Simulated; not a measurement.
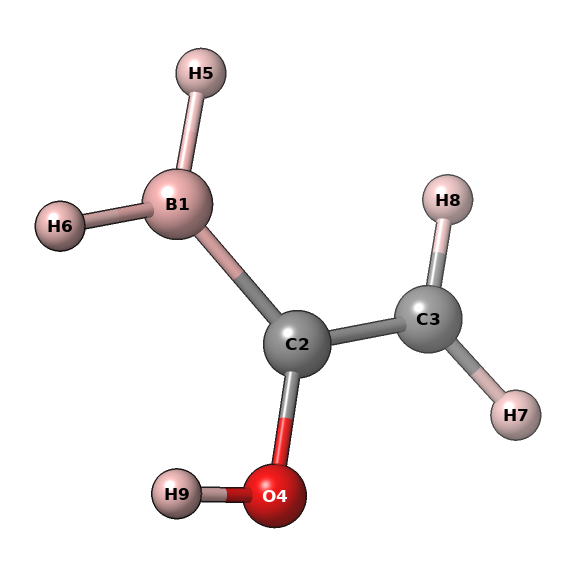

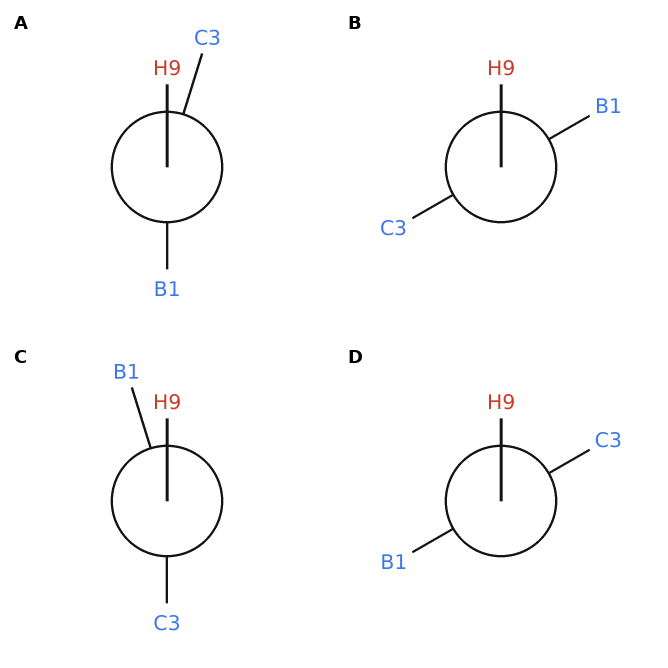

Depth is shown by fading: the farther an atom, the more it takes the colour of the background. Bonds that would overlap in a projection are set slightly apart. Computed geometry: PBE0-D4/def2-TZVP optimisation. No frequency run is at hand to confirm it as a minimum.

Q: Which Newman projection shows the view along O4–C2, with O4 in front?

A: C. The torsion angle H9–O4–C2–C3 is 180°, antiperiplanar (anti).

A run of the PBE0-D4/def2-TZVP calculation behind this (9 atoms in its input) took 18 s on 2 threads of Arm Neoverse V2. The host was shared with other jobs. The program was a development build.
